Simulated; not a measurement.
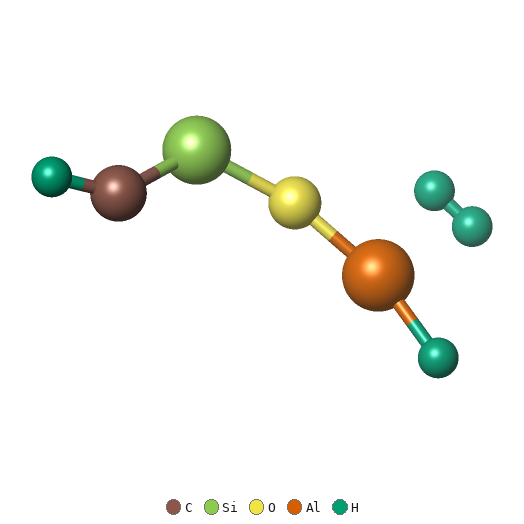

The species has charge +1 and is a spin singlet. The computed structure is the end point of a PBE0-D4/def2-TZVP optimisation. No frequency run is at hand to confirm it as a minimum. Level of theory: RKS PBE0-D4/def2-TZVPP.

What does the calculation give?

The species is CH₄AlOSi⁺.
- HOMO energy (Kohn–Sham orbital): −10.37 eV
- LUMO energy (Kohn–Sham orbital): −7.66 eV
- HOMO–LUMO gap: 2.71 eV
- dispersion correction: −12.9 kJ/mol

The PBE0-D4/def2-TZVPP run behind this (8 atoms in its input) needed 2.6 s of wall time on 2 threads of Intel Xeon 6975P-C. The host was shared, and the program was a development build.
